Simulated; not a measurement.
# TiC: response at fixed volumes, part 2 of 2

The task, for TiC: find the volume at zero pressure and compute its response at set volumes.

DFT PBEsol, scalar-relativistic, plane waves, PAW. Earlier steps stand in the parts before. This is a trial structure built by rule; it need not be a known or stable form of this composition.

## Step 7: Elastic constants at 1.000 V0

File input.yaml:

```yaml
crystal:
  lattice:
    - [0.0, 2.1452, 2.1452]
    - [2.1452, 0.0, 2.1452]
    - [2.1452, 2.1452, 0.0]
  atoms:
    - { symbol: Ti, position: [0.0, 0.0, 0.0] }
    - { symbol: C, position: [0.5, 0.5, 0.5] }
basis:
  ecutwfc: 420
kpoints:
  mp_grid: { grid: [12, 12, 12] }
hamiltonian:
  xc: pbesol
scf:
  occupations: { method: fermi_dirac, width: 0.15 }
output:
  forces: true
  stress: true
  eigenvalues: true
elastic:
  mode: relaxed_ion
  amplitude: 0.005
```

On the command line:

```console
$ dft run input.yaml --threads 4 --pin off --max-ram 12288MiB --backend cpu --events-out ev --progress --plain --runs-dir out
```

Output:

```text
Warning: RAYON_NUM_THREADS=4 ignored (pool sized by the plan → 4); use --threads N
band count auto-derived: 13 (N_el = 16.0; filled up to band 8; 12 by the electrons, moments and atoms)
Engine: dft, aarch64-unknown-linux-gnu
Pseudopotentials: kind: paw
Pseudopotential: Ti, paw, valence charge 12, recommended cutoff 420 eV (normal), Ti.paw
Pseudopotential: C, paw, valence charge 4, recommended cutoff 420 eV (normal), C.paw
Functional definition: PBEsol
  exchange = pbesol_x
  correlation = pbesol_c
Crystal: 2 atoms, lattice volume = 19.744 Å³
Basis set: ecut = 420 eV, 387 PW (Γ), exchange–correlation on 48×48×48 points (8 copies of the dense FFT grid, shifted against one another)
Bands: 13, of which v1, the nominal top of the filled ones, is band 8 counted from 1 (7 counted from 0)
Symmetry: 48 space group operations
Space group: Fm-3m (ITA 225), of the structure as read, at distance tolerance 2.7e-5 Å
k-points: 72 of 1728
Non-local potential: Ti, projectors of the file, l = 0: 3, l = 1: 2, l = 2: 3, l = 3: 1
Non-local potential: C, projectors of the file, l = 0: 2, l = 1: 2, l = 2: 1
PAW form: soft (Blöchl's): semilocal exchange-correlation on the pseudo side does not see the compensation charge
PAW frozen core: Ti, regenerated for the run's functional, and the local potential with it (the file was generated under x = pbe(κ = 0.804, μ = 0.2195149727645171), c = pbe(β = 0.06672455060314922))
PAW frozen core: C, regenerated for the run's functional, and the local potential with it (the file was generated under x = pbe(κ = 0.804, μ = 0.2195149727645171), c = pbe(β = 0.06672455060314922))
PAW one-centre angular grid: Ti, 590 points (default); XC on 64 Gauss nodes
PAW one-centre angular grid: C, 110 points (default); XC on 64 Gauss nodes
Initial density: superposition of atomic densities (neutral atoms: chi_scale 0, normalization atom), corrected by the library's trained network
Initial wavefunctions: pseudopotential atomic-orbital guess
Functional: x = pbesol(κ = 0.804, μ = 0.12345679012345678), c = pbesol(β = 0.046)
SCF iter   1: F=—  HF=-2722.436952 eV  |F-HF|=—  |Δ(HF+E_count)|=         —  Δρ=1.07e-2  dr2=2.57e-2  ethr=1.77e-3  ⟨swp⟩=4.4  Hψ=4577  notcnv=0
preconditioner: auto → none  [metal: Δε(μ)=0.105 eV  Ē_g=8.745 eV  σ=0.150 eV  W_gap=0.17  n_scr=8 (ndim 8)  ℏωp=23.6 eV  f_vac=0.000  D(μ)=0.32/eV (n_scr^D=0)  sad-step TF]
SCF iter   2: F=—  HF=-2722.433482 eV  |F-HF|=—  |Δ(HF+E_count)|=   3.47e-3  Δρ=7.56e-3  dr2=1.42e-2  ethr=1.61e-4  ⟨swp⟩=1.0  Hψ=1512  notcnv=0
SCF iter   3: F=—  HF=-2722.430733 eV  |F-HF|=—  |Δ(HF+E_count)|=   2.75e-3  Δρ=1.17e-3  dr2=3.45e-4  ethr=8.89e-5  ⟨swp⟩=1.5  Hψ=1029  notcnv=0
SCF iter   4: F=—  HF=-2722.430666 eV  |F-HF|=—  |Δ(HF+E_count)|=   6.73e-5  Δρ=1.22e-4  dr2=2.08e-6  ethr=2.15e-6  ⟨swp⟩=1.7  Hψ=1056  notcnv=0
SCF iter   5: F=—  HF=-2722.430665 eV  |F-HF|=—  |Δ(HF+E_count)|=   5.68e-7  Δρ=1.53e-5  dr2=5.08e-8  ethr=1.30e-8  ⟨swp⟩=2.1  Hψ=1179  notcnv=0
SCF iter   6: F=—  HF=-2722.430665 eV  |F-HF|=—  |Δ(HF+E_count)|=   1.10e-8  Δρ=1.35e-6  dr2=3.97e-10  ethr=3.17e-10  ⟨swp⟩=2.1  Hψ=1151  notcnv=0
SCF iter   7: F=—  HF=-2722.430665 eV  |F-HF|=—  |Δ(HF+E_count)|=  6.05e-11  Δρ=4.61e-8  dr2=2.32e-13  ethr=2.48e-12  ⟨swp⟩=2.0  Hψ=1164  notcnv=0
SCF iter   8: F=-2722.430665 eV  HF=-2722.430665 eV  |F-HF|=0.00e0  |Δ(HF+E_count)|=  4.55e-13  Δρ=4.70e-9  dr2=4.65e-15  ethr=1.00e-12  ⟨swp⟩=4.0  Hψ=2626  notcnv=0
SCF 1 converged in 8 iterations: F = -2722.430665 eV  dr2 = 4.65e-15
Crystal: 2 atoms, lattice volume = 19.546 Å³
Basis set: ecut = 420 eV, 363 PW (Γ), exchange–correlation on 48×48×48 points (8 copies of the dense FFT grid, shifted against one another)
Symmetry: 16 space group operations
k-points: 163 of 1728
Initial density: handed on by an earlier stage of this run
Initial wavefunctions: those handed on with the density
iter 1 solved again at ethr=1.39e-5 eV; its pass at ethr=3.10e-3 eV (dr2=2.23e-3 eV) is discarded
SCF iter   1: F=—  HF=-2722.426966 eV  |F-HF|=—  |Δ(HF+E_count)|=         —  Δρ=3.29e-3  dr2=2.22e-3  ethr=1.39e-5  ⟨swp⟩=1.5  Hψ=12199  notcnv=0
preconditioner: auto → none  [metal: Δε(μ)=0.039 eV  Ē_g=8.865 eV  σ=0.150 eV  W_gap=0.06  n_scr=8 (ndim 8)  ℏωp=23.8 eV  f_vac=0.000  D(μ)=0.31/eV (n_scr^D=0)]
SCF iter   2: F=—  HF=-2722.426433 eV  |F-HF|=—  |Δ(HF+E_count)|=   5.33e-4  Δρ=1.31e-3  dr2=3.92e-4  ethr=1.39e-5  ⟨swp⟩=1.0  Hψ=2128  notcnv=0
SCF iter   3: F=—  HF=-2722.426344 eV  |F-HF|=—  |Δ(HF+E_count)|=   8.89e-5  Δρ=2.17e-4  dr2=1.16e-5  ethr=2.45e-6  ⟨swp⟩=1.1  Hψ=2209  notcnv=0
SCF iter   4: F=—  HF=-2722.426341 eV  |F-HF|=—  |Δ(HF+E_count)|=   3.07e-6  Δρ=3.43e-5  dr2=2.23e-7  ethr=7.26e-8  ⟨swp⟩=1.2  Hψ=2191  notcnv=0
SCF iter   5: F=—  HF=-2722.426343 eV  |F-HF|=—  |Δ(HF+E_count)|=   1.71e-6  Δρ=5.63e-6  dr2=1.93e-9  ethr=1.39e-9  ⟨swp⟩=2.9  Hψ=3553  notcnv=0
SCF iter   6: F=—  HF=-2722.426343 eV  |F-HF|=—  |Δ(HF+E_count)|=   1.40e-9  Δρ=5.17e-7  dr2=3.40e-11  ethr=1.21e-11  ⟨swp⟩=2.0  Hψ=3431  notcnv=0
SCF iter   7: F=—  HF=-2722.426343 eV  |F-HF|=—  |Δ(HF+E_count)|=  4.55e-13  Δρ=4.39e-8  dr2=2.66e-13  ethr=2.12e-13 (applied; sched 1.00e-12)  ⟨swp⟩=2.4  Hψ=2705  notcnv=0
SCF iter   8: F=-2722.426343 eV  HF=-2722.426343 eV  |F-HF|=9.09e-13  |Δ(HF+E_count)|=    0.00e0  Δρ=2.70e-9  dr2=5.72e-16  ethr=1.00e-12  ⟨swp⟩=3.9  Hψ=5717  notcnv=0
SCF 2 converged in 8 iterations: F = -2722.426343 eV  dr2 = 5.72e-16
Crystal: 2 atoms, lattice volume = 19.941 Å³
Basis set: ecut = 420 eV, 395 PW (Γ), exchange–correlation on 48×48×48 points (8 copies of the dense FFT grid, shifted against one another)
iter 1 solved again at ethr=1.07e-8 eV; its pass at ethr=3.10e-3 eV (dr2=1.71e-6 eV) is discarded
SCF iter   1: F=—  HF=-2722.428085 eV  |F-HF|=—  |Δ(HF+E_count)|=         —  Δρ=1.70e-4  dr2=2.07e-6  ethr=1.07e-8  ⟨swp⟩=2.1  Hψ=11576  notcnv=0
preconditioner: auto → none  [metal: Δε(μ)=0.067 eV  Ē_g=8.701 eV  σ=0.150 eV  W_gap=0.11  n_scr=8 (ndim 8)  ℏωp=23.5 eV  f_vac=0.000  D(μ)=0.32/eV (n_scr^D=0)]
SCF iter   2: F=—  HF=-2722.428086 eV  |F-HF|=—  |Δ(HF+E_count)|=   1.56e-6  Δρ=7.93e-5  dr2=3.54e-7  ethr=1.07e-8  ⟨swp⟩=2.6  Hψ=2820  notcnv=0
SCF iter   3: F=—  HF=-2722.428087 eV  |F-HF|=—  |Δ(HF+E_count)|=   4.64e-7  Δρ=1.64e-5  dr2=1.36e-8  ethr=2.21e-9  ⟨swp⟩=1.1  Hψ=2148  notcnv=0
SCF iter   4: F=—  HF=-2722.428087 eV  |F-HF|=—  |Δ(HF+E_count)|=   2.17e-8  Δρ=1.20e-6  dr2=1.94e-10  ethr=8.50e-11  ⟨swp⟩=1.1  Hψ=2151  notcnv=0
SCF iter   5: F=—  HF=-2722.428087 eV  |F-HF|=—  |Δ(HF+E_count)|=  3.82e-11  Δρ=3.05e-7  dr2=3.58e-12  ethr=1.21e-12  ⟨swp⟩=2.1  Hψ=2581  notcnv=0
SCF iter   6: F=—  HF=-2722.428087 eV  |F-HF|=—  |Δ(HF+E_count)|=  7.73e-12  Δρ=3.22e-8  dr2=2.18e-13  ethr=2.24e-14 (applied; sched 1.00e-12)  ⟨swp⟩=2.0  Hψ=2791  notcnv=0
SCF iter   7: F=-2722.428087 eV  HF=-2722.428087 eV  |F-HF|=4.55e-13  |Δ(HF+E_count)|=    0.00e0  Δρ=6.42e-9  dr2=8.65e-15  ethr=1.00e-12  ⟨swp⟩=3.9  Hψ=5625  notcnv=0
SCF 3 converged in 7 iterations: F = -2722.428087 eV  dr2 = 8.65e-15
Crystal: 2 atoms, lattice volume = 19.843 Å³
SCF iter   1: F=—  HF=-2722.430199 eV  |F-HF|=—  |Δ(HF+E_count)|=         —  Δρ=1.57e-5  dr2=1.17e-9  ethr=1.00e-12  ⟨swp⟩=8.1  Hψ=14662  notcnv=0
preconditioner: auto → none  [metal: Δε(μ)=0.036 eV  Ē_g=8.738 eV  σ=0.150 eV  W_gap=0.06  n_scr=8 (ndim 8)  ℏωp=23.6 eV  f_vac=0.000  D(μ)=0.31/eV (n_scr^D=0)]
SCF iter   2: F=—  HF=-2722.430199 eV  |F-HF|=—  |Δ(HF+E_count)|=   1.67e-8  Δρ=7.86e-6  dr2=2.79e-10  ethr=1.00e-12  ⟨swp⟩=1.4  Hψ=3679  notcnv=0
SCF iter   3: F=—  HF=-2722.430199 eV  |F-HF|=—  |Δ(HF+E_count)|=   5.59e-9  Δρ=1.37e-7  dr2=4.28e-13  ethr=1.00e-12  ⟨swp⟩=1.2  Hψ=2283  notcnv=0
SCF iter   4: F=-2722.430199 eV  HF=-2722.430199 eV  |F-HF|=0.00e0  |Δ(HF+E_count)|=  9.09e-13  Δρ=1.35e-8  dr2=1.31e-14  ethr=1.00e-12  ⟨swp⟩=4.0  Hψ=6150  notcnv=0
SCF 4 converged in 4 iterations: F = -2722.430199 eV  dr2 = 1.31e-14
Crystal: 2 atoms, lattice volume = 19.645 Å³
Basis set: ecut = 420 eV, 379 PW (Γ), exchange–correlation on 48×48×48 points (8 copies of the dense FFT grid, shifted against one another)
SCF iter   1: F=—  HF=-2722.429425 eV  |F-HF|=—  |Δ(HF+E_count)|=         —  Δρ=4.35e-5  dr2=7.83e-9  ethr=1.00e-12  ⟨swp⟩=8.0  Hψ=14839  notcnv=0
preconditioner: auto → none  [metal: Δε(μ)=0.036 eV  Ē_g=8.814 eV  σ=0.150 eV  W_gap=0.06  n_scr=8 (ndim 8)  ℏωp=23.7 eV  f_vac=0.000  D(μ)=0.31/eV (n_scr^D=0)]
SCF iter   2: F=—  HF=-2722.429425 eV  |F-HF|=—  |Δ(HF+E_count)|=   1.26e-7  Δρ=2.17e-5  dr2=1.94e-9  ethr=1.00e-12  ⟨swp⟩=2.9  Hψ=4863  notcnv=0
SCF iter   3: F=—  HF=-2722.429425 eV  |F-HF|=—  |Δ(HF+E_count)|=   4.20e-8  Δρ=8.89e-8  dr2=3.79e-13  ethr=1.00e-12  ⟨swp⟩=2.7  Hψ=3168  notcnv=0
SCF iter   4: F=-2722.429425 eV  HF=-2722.429425 eV  |F-HF|=4.55e-13  |Δ(HF+E_count)|=  1.36e-12  Δρ=1.44e-8  dr2=2.43e-14  ethr=1.00e-12  ⟨swp⟩=4.0  Hψ=6029  notcnv=0
SCF 5 converged in 4 iterations: F = -2722.429425 eV  dr2 = 2.43e-14
Crystal: 2 atoms, lattice volume = 19.743 Å³
Basis set: ecut = 420 eV, 383 PW (Γ), exchange–correlation on 48×48×48 points (8 copies of the dense FFT grid, shifted against one another)
Symmetry: 8 space group operations
k-points: 280 of 1728
iter 1 solved again at ethr=4.37e-7 eV; its pass at ethr=3.10e-3 eV (dr2=6.99e-5 eV) is discarded
SCF iter   1: F=—  HF=-2722.429607 eV  |F-HF|=—  |Δ(HF+E_count)|=         —  Δρ=7.82e-4  dr2=6.61e-5  ethr=4.37e-7  ⟨swp⟩=2.1  Hψ=21347  notcnv=0
preconditioner: auto → none  [metal: Δε(μ)=0.040 eV  Ē_g=8.776 eV  σ=0.150 eV  W_gap=0.07  n_scr=8 (ndim 8)  ℏωp=23.6 eV  f_vac=0.000  D(μ)=0.31/eV (n_scr^D=0)]
SCF iter   2: F=—  HF=-2722.429589 eV  |F-HF|=—  |Δ(HF+E_count)|=   1.81e-5  Δρ=3.07e-4  dr2=8.25e-6  ethr=4.13e-7  ⟨swp⟩=1.2  Hψ=3885  notcnv=0
SCF iter   3: F=—  HF=-2722.429587 eV  |F-HF|=—  |Δ(HF+E_count)|=   1.91e-6  Δρ=3.92e-5  dr2=1.07e-7  ethr=5.15e-8  ⟨swp⟩=1.3  Hψ=3853  notcnv=0
SCF iter   4: F=—  HF=-2722.429585 eV  |F-HF|=—  |Δ(HF+E_count)|=   1.84e-6  Δρ=2.96e-6  dr2=5.95e-10  ethr=6.67e-10  ⟨swp⟩=1.2  Hψ=3725  notcnv=0
SCF iter   5: F=—  HF=-2722.429585 eV  |F-HF|=—  |Δ(HF+E_count)|=  7.23e-11  Δρ=4.48e-7  dr2=2.48e-11  ethr=3.72e-12  ⟨swp⟩=2.6  Hψ=5622  notcnv=0
SCF iter   6: F=—  HF=-2722.429585 eV  |F-HF|=—  |Δ(HF+E_count)|=  9.09e-12  Δρ=7.65e-8  dr2=5.94e-13  ethr=1.55e-13 (applied; sched 1.00e-12)  ⟨swp⟩=2.3  Hψ=5814  notcnv=0
SCF iter   7: F=-2722.429585 eV  HF=-2722.429585 eV  |F-HF|=0.00e0  |Δ(HF+E_count)|=  4.55e-13  Δρ=1.21e-8  dr2=2.58e-14  ethr=1.00e-12  ⟨swp⟩=4.0  Hψ=10249  notcnv=0
SCF 6 converged in 7 iterations: F = -2722.429585 eV  dr2 = 2.58e-14
iter 1 solved again at ethr=4.35e-9 eV; its pass at ethr=3.10e-3 eV (dr2=6.96e-7 eV) is discarded
SCF iter   1: F=—  HF=-2722.429585 eV  |F-HF|=—  |Δ(HF+E_count)|=         —  Δρ=6.70e-5  dr2=6.05e-7  ethr=4.35e-9  ⟨swp⟩=2.0  Hψ=19255  notcnv=0
preconditioner: auto → none  [metal: Δε(μ)=0.039 eV  Ē_g=8.776 eV  σ=0.150 eV  W_gap=0.06  n_scr=8 (ndim 8)  ℏωp=23.6 eV  f_vac=0.000  D(μ)=0.31/eV (n_scr^D=0)]
SCF iter   2: F=—  HF=-2722.429585 eV  |F-HF|=—  |Δ(HF+E_count)|=   2.91e-7  Δρ=3.38e-5  dr2=1.59e-7  ethr=3.78e-9  ⟨swp⟩=1.0  Hψ=3640  notcnv=0
SCF iter   3: F=—  HF=-2722.429585 eV  |F-HF|=—  |Δ(HF+E_count)|=   9.36e-9  Δρ=1.29e-6  dr2=2.53e-10  ethr=9.91e-10  ⟨swp⟩=1.1  Hψ=3704  notcnv=0
SCF iter   4: F=—  HF=-2722.429585 eV  |F-HF|=—  |Δ(HF+E_count)|=  5.32e-11  Δρ=3.67e-7  dr2=1.55e-11  ethr=1.58e-12  ⟨swp⟩=2.3  Hψ=5809  notcnv=0
SCF iter   5: F=—  HF=-2722.429585 eV  |F-HF|=—  |Δ(HF+E_count)|=  1.36e-12  Δρ=9.22e-8  dr2=1.47e-13  ethr=9.70e-14 (applied; sched 1.00e-12)  ⟨swp⟩=2.9  Hψ=6268  notcnv=0
SCF iter   6: F=-2722.429585 eV  HF=-2722.429585 eV  |F-HF|=9.09e-13  |Δ(HF+E_count)|=  4.55e-13  Δρ=3.49e-9  dr2=5.60e-16  ethr=1.00e-12  ⟨swp⟩=3.0  Hψ=9189  notcnv=0
SCF 7 converged in 6 iterations: F = -2722.429585 eV  dr2 = 5.60e-16
SCF iter   1: F=—  HF=-2722.430406 eV  |F-HF|=—  |Δ(HF+E_count)|=         —  Δρ=1.73e-5  dr2=1.33e-9  ethr=1.00e-12  ⟨swp⟩=8.2  Hψ=23831  notcnv=0
preconditioner: auto → none  [metal: Δε(μ)=0.021 eV  Ē_g=8.776 eV  σ=0.150 eV  W_gap=0.04  n_scr=8 (ndim 8)  ℏωp=23.6 eV  f_vac=0.000  D(μ)=0.31/eV (n_scr^D=0)]
SCF iter   2: F=—  HF=-2722.430406 eV  |F-HF|=—  |Δ(HF+E_count)|=   1.75e-8  Δρ=8.64e-6  dr2=3.26e-10  ethr=1.00e-12  ⟨swp⟩=1.0  Hψ=5901  notcnv=0
SCF iter   3: F=—  HF=-2722.430406 eV  |F-HF|=—  |Δ(HF+E_count)|=   5.85e-9  Δρ=5.55e-8  dr2=1.62e-13  ethr=1.00e-12  ⟨swp⟩=1.0  Hψ=3675  notcnv=0
SCF iter   4: F=-2722.430406 eV  HF=-2722.430406 eV  |F-HF|=0.00e0  |Δ(HF+E_count)|=  9.09e-13  Δρ=8.96e-9  dr2=4.58e-15  ethr=1.00e-12  ⟨swp⟩=4.0  Hψ=10285  notcnv=0
SCF 8 converged in 4 iterations: F = -2722.430406 eV  dr2 = 4.58e-15
SCF iter   1: F=—  HF=-2722.430406 eV  |F-HF|=—  |Δ(HF+E_count)|=         —  Δρ=1.73e-5  dr2=1.33e-9  ethr=1.00e-12  ⟨swp⟩=8.0  Hψ=24184  notcnv=0
SCF iter   2: F=—  HF=-2722.430406 eV  |F-HF|=—  |Δ(HF+E_count)|=   1.75e-8  Δρ=8.64e-6  dr2=3.26e-10  ethr=1.00e-12  ⟨swp⟩=1.0  Hψ=5891  notcnv=0
SCF iter   3: F=—  HF=-2722.430406 eV  |F-HF|=—  |Δ(HF+E_count)|=   5.85e-9  Δρ=5.49e-8  dr2=1.52e-13  ethr=1.00e-12  ⟨swp⟩=1.1  Hψ=3702  notcnv=0
SCF iter   4: F=-2722.430406 eV  HF=-2722.430406 eV  |F-HF|=4.55e-13  |Δ(HF+E_count)|=    0.00e0  Δρ=9.11e-9  dr2=4.65e-15  ethr=1.00e-12  ⟨swp⟩=4.0  Hψ=10210  notcnv=0
SCF 9 converged in 4 iterations: F = -2722.430406 eV  dr2 = 4.65e-15
SCF converged after 8 iterations
Free energy (F): -2722.430665 eV
Harris-Foulkes:  -2722.430665 eV  (|F-HF|=0.00e0)
Internal energy: -2722.406427 eV  (E = F + TS)
E sigma→0 (E₀):  -2722.418546 eV
Entropy (-TS):   -0.024238 eV (-12.119 meV/atom)
Fermi energy:    15.065819 eV
--- Per-component energies (eV) ---
  E_band       = -103.186282
  E_kinetic    = 363.365226
  E_local      = -758.378847  (includes V_loc(G=0)·N_el)
  E_nonlocal   = 33.380567
  E_hartree    = 308.825037
  E_xc         = -146.768657
  E_vxc        = -184.009471  (∫ρ·V_xc dr)
  E_paw        = -1116.399870  (= ΣΔE_a)
  E_vpaw       = -175.193968  (= ΣTr[D̂ρ^β])
  E_aug_tail   = 0.000137  (compensation charges beyond the density's cutoff)
  E_ewald      = -1406.590505
  E_core_change = 0.160485  (= ΣΔE_core)
  E_smearing   = -0.024238  (= −TS)
  E_closure    = 0.000000  (closes the sum)
  Σ components = -2722.430665   (vs F -2722.430665, Δ=0.00e0)
--- Forces (eV/Å), atoms counted from 1 ---
  atom   1  Ti    -0.00000000     0.00000000     0.00000000
  atom   2  C      0.00000000    -0.00000000    -0.00000000
  max |Σ_I F_I| component: 5.52e-30 eV/Å
--- Stress (GPa, compression-positive) ---
        0.606900       0.000000      -0.000000
       -0.000000       0.606900      -0.000000
       -0.000000       0.000000       0.606900
  P = ⅓ Tr σ = 0.6069 GPa (6.069 kbar)
--- Band table (eV; the first three rows and the last of 72) ---
  k-point 0: bands = ["-41.1267", "-17.2498", "-17.2498", "-17.2498", "2.5682", "15.7562", "15.7562", "15.7562", "16.8109", "16.8109", "16.8109", "16.8785", "16.8785"]
  k-point 1: bands = ["-41.1210", "-17.2894", "-17.2534", "-17.2534", "2.7326", "15.0334", "15.3266", "15.3266", "16.1065", "16.1065", "17.1767", "18.2537", "18.2537"]
  k-point 2: bands = ["-41.1054", "-17.3964", "-17.2633", "-17.2633", "3.2066", "13.7214", "14.2475", "14.2475", "16.3892", "16.3892", "17.6049", "19.7329", "19.7329"]
  k-point 71: bands = ["-41.0124", "-17.5951", "-17.5951", "-17.4499", "5.5385", "11.8585", "11.8585", "12.3006", "17.9725", "17.9725", "18.7645", "20.5039", "20.5214"]
--- Elastic constants: 2 strain directions × 4 members + reference (group order 48) ---
  dense FFT box of the reference and of every strained cell: 24×24×24
  strains applied: 11, 23; error gains: componentwise 1.00 (the most a stress slope's error grows in a printed constant), spectral 1.73 (1 for all six strains in a standard setting)
  C = ∂σ_k/∂η_j (tension-positive GPa; Voigt order 11 22 33 23 13 12):
       560.529    123.885    123.885      0.000     -0.000     -0.000
       123.885    560.529    123.885      0.000     -0.000     -0.000
       123.885    123.885    560.529      0.000      0.000      0.000
         0.000     -0.000     -0.000    175.704     -0.000      0.000
         0.000     -0.000     -0.000      0.000    175.704      0.000
        -0.000      0.000     -0.000      0.000      0.000    175.704
  reference stress σ⁰ (GPa):     -0.607     -0.607     -0.607     -0.000      0.000      0.000
  C* (energy form; C + prestress term) asymmetry max|C*_kj − C*_jk| = 5.684e-14 GPa — a small one proves nothing (zero by symmetry where the batch's group is 432, −43m or m−3m); a large one is finite-difference/SCF noise where every solve meets its electron count
  moduli (Voigt/Reuss/Hill, GPa): K = 269.43/269.43/269.43   G = 192.75/190.59/191.67   E = 464.79   ν = 0.212
  mechanically stable: yes (min eigenvalue of sym C = 175.70 GPa)
  strain η (Voigt 11):  stress-route row diagonal C_11 = 560.53 GPa, energy-path curvature d²(F+E_count+ΔE)/dδ²/Ω₀ = 560.74 GPa
    cells at ±δ against ±2δ: C11 560.75 and 561.42 GPa, apart by 0.12 % of the column's largest entry
         δ    σ_11 (GPa)             F (eV)   n_scf  n_hpsi   n_pw
    -1.000e-2      -6.5305       -2722.4263426       8   36285    392   relax 0 steps, max|allowed force component| 9.37e-31 eV/Å
    -5.000e-3      -3.4873       -2722.4294248       4   31065    395   relax 0 steps, max|allowed force component| 1.80e-29 eV/Å
     5.000e-3       2.1202       -2722.4301995       4   28928    397   relax 0 steps, max|allowed force component| 1.07e-29 eV/Å
     1.000e-2       4.6979       -2722.4280867       7   31848    400   relax 0 steps, max|allowed force component| 1.06e-29 eV/Å
  strain η (Voigt 23):  stress-route row diagonal C_44 = 175.70 GPa, energy-path curvature d²(F+E_count+ΔE)/dδ²/Ω₀ = 176.12 GPa
    cells at ±δ against ±2δ: C44 175.70 and 175.67 GPa, apart by 0.01 % of the column's largest entry
         δ    σ_23 (GPa)             F (eV)   n_scf  n_hpsi   n_pw
    -1.000e-2      -1.7567       -2722.4295855       7   58199    395   relax 0 steps, max|allowed force component| 1.18e-29 eV/Å
    -5.000e-3      -0.8785       -2722.4304056       4   47675    397   relax 0 steps, max|allowed force component| 3.94e-31 eV/Å
     5.000e-3       0.8785       -2722.4304056       4   47396    397   relax 0 steps, max|allowed force component| 7.89e-31 eV/Å
     1.000e-2       1.7567       -2722.4295855       6   51597    395   relax 0 steps, max|allowed force component| 5.92e-30 eV/Å
```

Run time: 6.5 s. Hardware: 4 threads of Arm Neoverse V2, shared host; peak memory 0.37 GiB.

The cell stands under 0.6 GPa, so these are stress–strain coefficients at that pressure.

What follows for a polycrystal (Hill averages; density 5.036 g/cm³):

| quantity | value |
| --- | --- |
| bulk modulus B | 269.4 GPa |
| shear modulus G | 191.7 GPa |
| B/G | 1.41 |
| universal anisotropy index | 0.06 |
| sound speeds v_l, v_t | 10210, 6169 m/s |
| Debye temperature Θ | 947 K |

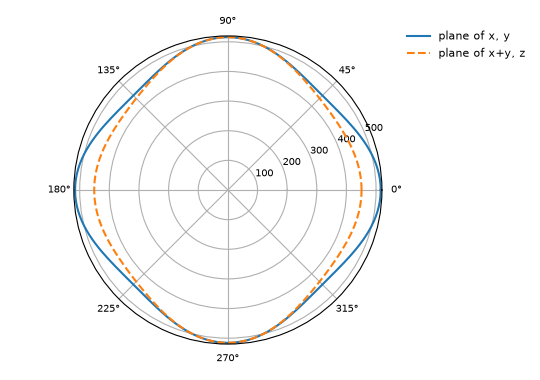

Young's modulus (GPa, as the radius) by direction in planes through the Cartesian axes; the angle runs from the first direction named to the second, and planes that repeat another are left out.

## Step 8: What came out

What follows sums up all 2 parts.

| quantity | value |
| --- | --- |
| reference volume V0, last point of the coarse search | 9.87 Å³/atom at 0.5 GPa |
| pressure, gap at 1.000 V0 | 0.6 GPa, none (metal) |
| optical modes at Γ | 543 cm⁻¹ |
| C11, C12, C44 (relaxed-ion) | 561, 124, 176 GPa |
| B, G, E (Hill) (relaxed-ion) | 269, 192, 465 GPa |
| Poisson ratio (relaxed-ion) | 0.21 |
| Debye temperature | 947 K |

**Reading.** No zone-centre mode is imaginary. That tests stability at Γ alone. It is stable against strain: the least eigenvalue of C is 176 GPa. By Pugh's rule of thumb B/G = 1.41 (under 1.75) points to a brittle solid; Young's modulus ranges from about 433 to 516 GPa with direction. For a metal these values are sensitive to the k mesh.
